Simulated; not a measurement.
# SrTiO3: single point, part 2 of 2

Aim: for SrTiO3, 7 runs in a chain (single point).

DFT HSE06, scalar-relativistic, plane waves, PAW. The steps go on from the part before.

### 5 Single point

input.yaml reads:

```yaml
crystal:
  lattice:
    - [3.905, 0.0, 0.0]
    - [0.0, 3.905, 0.0]
    - [0.0, 0.0, 3.905]
  atoms:
    - { symbol: Ti, position: [0.5, 0.5, 0.53841229] }
    - { symbol: Sr, position: [0.0, 0.0, 0.0] }
    - { symbol: O, position: [0.5, 0.0, 0.5] }
    - { symbol: O, position: [0.0, 0.5, 0.5] }
    - { symbol: O, position: [0.5, 0.5, 0.0] }
scf:
  occupations: { method: fixed }
output:
  forces: false
  stress: false
  eigenvalues: true
  eigenstates:
    kpoints: [[0, 0, 0], [0.5, 0.5, 0.5], [0, 0, 0.5], [0, 0.5, 0]]
    e_range: [-2, 5]
  write_density: true
  write_potential: true
  elf: true
  volumetric_format: npy
kpoints:
  mp_grid: { grid: [4, 4, 4] }
hamiltonian:
  xc: hse06
```

The run is started by

```bash
> dft run input.yaml --threads 4 --pin off --max-ram 12288MiB --backend cpu --events-out ev --progress --plain --runs-dir out
```

The log of the run, shortened:

```text
Warning: RAYON_NUM_THREADS=4 ignored (pool sized by the plan → 4); use --threads N
[...]
Pseudopotentials: kind: paw
Pseudopotential: Ti, paw, valence charge 12, recommended cutoff 420 eV (normal), Ti.paw
Pseudopotential: Sr, paw, valence charge 10, recommended cutoff 420 eV (normal), Sr.paw
Pseudopotential: O, paw, valence charge 6, recommended cutoff 420 eV (normal), O.paw
Functional definition: HSE06
[...]
davidson cushion auto → on  (no smearing: the cushion is to keep the highest requested band from converging to the state above it; pin scf.eigensolver.cushion to override)
Crystal: 5 atoms, lattice volume = 59.547 Å³
Basis set: ecut = 420 eV, 1189 PW (Γ)
Bands: 25, of which v1, the nominal top of the filled ones, is band 20 counted from 1 (19 counted from 0)
Symmetry: 8 space group operations
Space group: P4mm (ITA 99), of the structure as read, at distance tolerance 3.9e-5 Å
[...]
Frozen-core exchange: fock
[...]
SCF 2 stopped early in 8 iterations: F = -7756.151991 eV  dr2 = 2.80e-6
hybrid outer 1: dexx = +2.894e-2 eV, tail = 8.56e-5 eV
[...]
Frozen-core exchange: fock
[...]
SCF iter   4: F=-7756.151215 eV  HF=-7756.151215 eV  |F-HF|=4.61e-9  |Δ(HF+E_count)|=   4.18e-8  Δρ=3.90e-6  dr2=7.42e-9  ethr=1.12e-11  ⟨swp⟩=3.1  Hψ=2252  notcnv=0
[...]
hybrid outer 2: dexx = +2.112e-6 eV, tail = 6.13e-8 eV, Δε = 3.99e-3 eV (about 1.13e-4 eV left of the loop's levels)
NSCF: frozen V_eff on 4 k-points
hybrid SCF converged: 2 outer / 12 inner (+3 warm-up), last move |dexx| = 2.11e-6 eV, tail = 6.13e-8 eV
Stability not checked: this state was not tested for a lower state beside it, because the functional holds exact exchange (a hybrid, or Hartree-Fock), whose exchange loop this test does not read (fock_operator; see scf.lower_state_search)
Free energy (F): -7756.151215 eV
Frozen-core exchange: fock
[...]
E sigma→0 (E₀):  -7756.151215 eV
Fermi energy:    9.044162 eV
[...]
--- Band table (eV; the first three rows and the last of 18) ---
[... band rows left out ...]
[...]
```

Run time: 23 s. Hardware: 4 threads of Intel Xeon Platinum 8259CL at 2.50GHz (Skylake/Cascade Lake), shared host; peak memory 1.3 GiB.

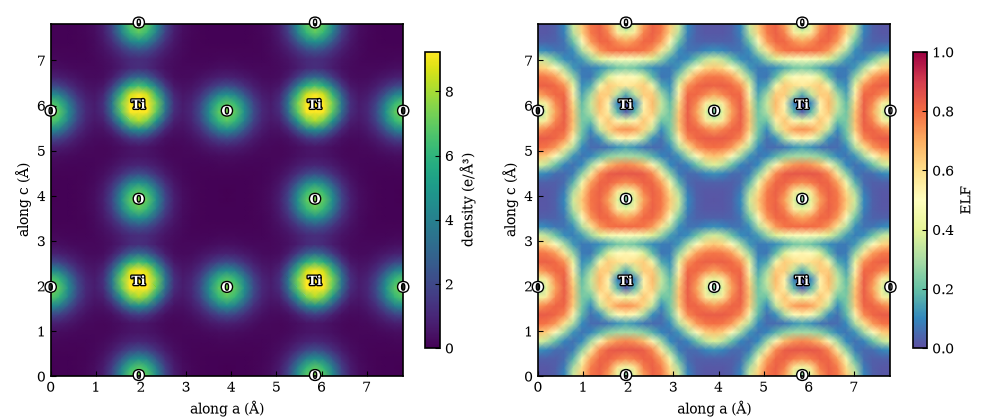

Density (left) and ELF (right) in a lattice plane of the grid's cell (edges 3.90 and 3.90 Å, at 0.500 of the third edge), which holds Ti and O. Only atoms in the plane are labelled. Both are smooth fields of the valence electrons: close to the nuclei they are not physical.

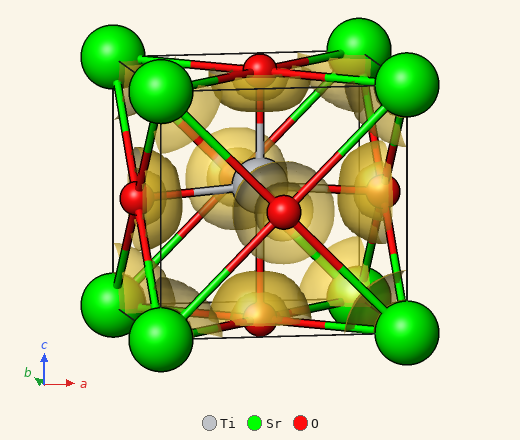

Surface of ELF = 0.78, drawn in one cell.

The highest ELF values outside the cores: 0.84 in the shell around O, 0.6 Å from O.

### 6 Single point

input.yaml, as its differences from that of step 5:

```diff
@@ -6,3 +6,3 @@
   atoms:
-    - { symbol: Ti, position: [0.5, 0.5, 0.53841229] }
+    - { symbol: Ti, position: [0.51477593, 0.51477593, 0.51477593] }
     - { symbol: Sr, position: [0.0, 0.0, 0.0] }
@@ -20,6 +20,2 @@
     e_range: [-2, 5]
-  write_density: true
-  write_potential: true
-  elf: true
-  volumetric_format: npy
 kpoints:
```

The run is started by

```bash
> dft run input.yaml --threads 4 --pin off --max-ram 12288MiB --backend cpu --events-out ev --progress --plain --runs-dir out
```

The log of the run, shortened:

```text
Warning: RAYON_NUM_THREADS=4 ignored (pool sized by the plan → 4); use --threads N
[...]
[... 5 set-up lines as earlier in the session ...]
[...]
davidson cushion auto → on  (no smearing: the cushion is to keep the highest requested band from converging to the state above it; pin scf.eigensolver.cushion to override)
Crystal: 5 atoms, lattice volume = 59.547 Å³
Basis set: ecut = 420 eV, 1189 PW (Γ)
Bands: 25, of which v1, the nominal top of the filled ones, is band 20 counted from 1 (19 counted from 0)
Symmetry: 6 space group operations
Space group: R3m (ITA 160), of the structure as read, at distance tolerance 3.9e-5 Å
[...]
Frozen-core exchange: fock
[...]
SCF 2 stopped early in 7 iterations: F = -7756.179957 eV  dr2 = 1.26e-6
hybrid outer 1: dexx = +2.801e-2 eV, tail = 8.51e-5 eV
[...]
Frozen-core exchange: fock
[...]
SCF iter   3: F=-7756.179134 eV  HF=-7756.179134 eV  |F-HF|=1.64e-8  |Δ(HF+E_count)|=   1.89e-7  Δρ=2.23e-5  dr2=9.30e-8  ethr=2.09e-9  ⟨swp⟩=3.0  Hψ=761  notcnv=0
[...]
hybrid outer 2: dexx = +2.086e-6 eV, tail = 2.80e-7 eV, Δε = 3.17e-3 eV (about 1.93e-4 eV left of the loop's levels)
NSCF: frozen V_eff on 4 k-points
hybrid SCF converged: 2 outer / 10 inner (+2 warm-up), last move |dexx| = 2.09e-6 eV, tail = 2.80e-7 eV
Stability not checked: this state was not tested for a lower state beside it, because the functional holds exact exchange (a hybrid, or Hartree-Fock), whose exchange loop this test does not read (fock_operator; see scf.lower_state_search)
Free energy (F): -7756.179133 eV
Frozen-core exchange: fock
[...]
E sigma→0 (E₀):  -7756.179133 eV
Fermi energy:    8.956949 eV
[...]
--- Band table (eV; the first three rows and the last of 13) ---
[... band rows left out ...]
[...]
```

Run time: 21 s. Hardware: 4 threads of Intel Xeon Platinum 8259CL at 2.50GHz (Skylake/Cascade Lake), shared host; peak memory 1.2 GiB.

### 7 Single point

input.yaml, as its differences from that of step 6:

```diff
@@ -6,3 +6,3 @@
   atoms:
-    - { symbol: Ti, position: [0.51477593, 0.51477593, 0.51477593] }
+    - { symbol: Ti, position: [0.5221767, 0.5221767, 0.5221767] }
     - { symbol: Sr, position: [0.0, 0.0, 0.0] }
```

The run is started by

```bash
> dft run input.yaml --threads 4 --pin off --max-ram 12288MiB --backend cpu --events-out ev --progress --plain --runs-dir out
```

The log of the run, shortened:

```text
Warning: RAYON_NUM_THREADS=4 ignored (pool sized by the plan → 4); use --threads N
[...]
[... 5 set-up lines as earlier in the session ...]
[...]
davidson cushion auto → on  (no smearing: the cushion is to keep the highest requested band from converging to the state above it; pin scf.eigensolver.cushion to override)
Crystal: 5 atoms, lattice volume = 59.547 Å³
Basis set: ecut = 420 eV, 1189 PW (Γ)
Bands: 25, of which v1, the nominal top of the filled ones, is band 20 counted from 1 (19 counted from 0)
[... 2 set-up lines as earlier in the session ...]
[...]
Frozen-core exchange: fock
[...]
SCF 2 stopped early in 6 iterations: F = -7756.164258 eV  dr2 = 2.84e-5
hybrid outer 1: dexx = +2.874e-2 eV, tail = 1.48e-4 eV
[...]
Frozen-core exchange: fock
[...]
SCF iter   4: F=-7756.163495 eV  HF=-7756.163495 eV  |F-HF|=3.06e-8  |Δ(HF+E_count)|=   1.44e-7  Δρ=8.34e-6  dr2=3.28e-8  ethr=7.59e-11  ⟨swp⟩=2.2  Hψ=1541  notcnv=0
[...]
hybrid outer 2: dexx = +2.592e-6 eV, tail = 1.25e-7 eV, Δε = 1.06e-2 eV (about 3.73e-4 eV left of the loop's levels)
NSCF: frozen V_eff on 4 k-points
hybrid SCF converged: 2 outer / 10 inner (+3 warm-up), last move |dexx| = 2.59e-6 eV, tail = 1.25e-7 eV
Stability not checked: this state was not tested for a lower state beside it, because the functional holds exact exchange (a hybrid, or Hartree-Fock), whose exchange loop this test does not read (fock_operator; see scf.lower_state_search)
Free energy (F): -7756.163495 eV
Frozen-core exchange: fock
[...]
E sigma→0 (E₀):  -7756.163495 eV
Fermi energy:    8.937651 eV
[...]
--- Band table (eV; the first three rows and the last of 13) ---
[... band rows left out ...]
[...]
```

Run time: 21 s. Hardware: 4 threads of Intel Xeon Platinum 8259CL at 2.50GHz (Skylake/Cascade Lake), shared host; peak memory 1.2 GiB.

### 8 Single point

input.yaml, as its differences from that of step 7:

```diff
@@ -2,7 +2,7 @@
   lattice:
-    - [3.905, 0.0, 0.0]
-    - [0.0, 3.905, 0.0]
-    - [0.0, 0.0, 3.905]
+    - [3.93, 0.0, 0.0]
+    - [0.0, 3.93, 0.0]
+    - [0.0, 0.0, 3.93]
   atoms:
-    - { symbol: Ti, position: [0.5221767, 0.5221767, 0.5221767] }
+    - { symbol: Ti, position: [0.5, 0.5, 0.5] }
     - { symbol: Sr, position: [0.0, 0.0, 0.0] }
@@ -20,2 +20,6 @@
     e_range: [-2, 5]
+  write_density: true
+  write_potential: true
+  elf: true
+  volumetric_format: npy
 kpoints:
```

The run is started by

```bash
> dft run input.yaml --threads 4 --pin off --max-ram 12288MiB --backend cpu --events-out ev --progress --plain --runs-dir out
```

The log of the run, shortened:

```text
Warning: RAYON_NUM_THREADS=4 ignored (pool sized by the plan → 4); use --threads N
[...]
[... 5 set-up lines as earlier in the session ...]
[...]
davidson cushion auto → on  (no smearing: the cushion is to keep the highest requested band from converging to the state above it; pin scf.eigensolver.cushion to override)
Crystal: 5 atoms, lattice volume = 60.698 Å³
Basis set: ecut = 420 eV, 1213 PW (Γ)
Bands: 25, of which v1, the nominal top of the filled ones, is band 20 counted from 1 (19 counted from 0)
[... 2 set-up lines as earlier in the session ...]
k-points: 10 of 64
[...]
Frozen-core exchange: fock
[...]
SCF 2 stopped early in 7 iterations: F = -7756.162023 eV  dr2 = 1.29e-6
hybrid outer 1: dexx = +2.954e-2 eV, tail = 9.22e-5 eV
[...]
Frozen-core exchange: fock
[...]
SCF iter   4: F=-7756.161136 eV  HF=-7756.161136 eV  |F-HF|=5.36e-9  |Δ(HF+E_count)|=   4.61e-8  Δρ=4.39e-6  dr2=1.10e-8  ethr=1.30e-11  ⟨swp⟩=2.6  Hψ=1228  notcnv=0
[...]
hybrid outer 2: dexx = +2.522e-6 eV, tail = 8.30e-8 eV, Δε = 4.38e-3 eV (about 1.38e-4 eV left of the loop's levels)
NSCF: frozen V_eff on 4 k-points
hybrid SCF converged: 2 outer / 11 inner (+2 warm-up), last move |dexx| = 2.52e-6 eV, tail = 8.30e-8 eV
Stability not checked: this state was not tested for a lower state beside it, because the functional holds exact exchange (a hybrid, or Hartree-Fock), whose exchange loop this test does not read (fock_operator; see scf.lower_state_search)
Free energy (F): -7756.161135 eV
Frozen-core exchange: fock
[...]
E sigma→0 (E₀):  -7756.161135 eV
Fermi energy:    8.710643 eV
[...]
--- Band table (eV; the first three rows and the last of 10) ---
[... band rows left out ...]
[...]
```

It took 19 s on 4 threads of Intel Xeon Platinum 8259CL at 2.50GHz (Skylake/Cascade Lake), shared host; peak memory 1.1 GiB.

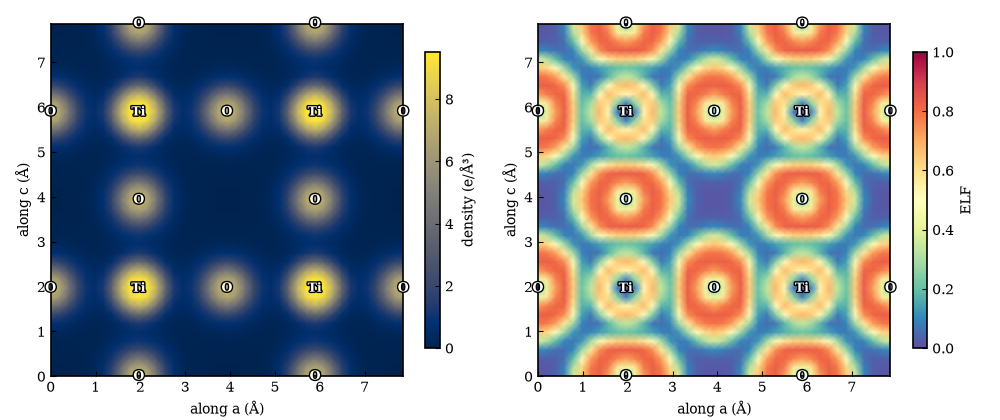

Density (left) and ELF (right) in a lattice plane of the grid's cell (edges 3.93 and 3.93 Å, at 0.500 of the third edge), which holds Ti and O. Only atoms in the plane are labelled. Both are smooth fields of the valence electrons: close to the nuclei they are not physical.

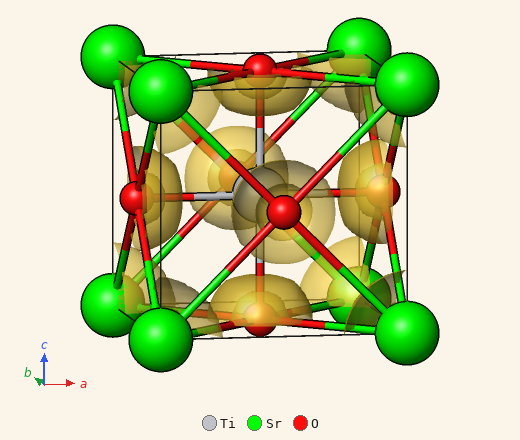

Surface of ELF = 0.77, drawn in one cell.

Outside the cores ELF peaks at 0.83 in the shell around O, 0.6 Å from O.

### 9 Results

This closing draws on all 2 parts.

```
step  volume (Å³/atom)  pressure (GPa)  energy above the lowest (meV/atom)  gap on the mesh (eV)  time
   2             11.91             n/a                                 0.0                  3.32  18 s
   3             11.91             n/a                                 0.1                  3.33  20 s
   4             11.91             n/a                                 1.5                  3.36  20 s
   5             11.91             n/a                                 6.6                  3.39  23 s
   6             11.91             n/a                                 1.0                  3.52  21 s
   7             11.91             n/a                                 4.1                  3.74  21 s
   8             12.14             n/a                                 4.6                  3.28  19 s
```

The values hold for the settings typed; their convergence was not tested in this session.
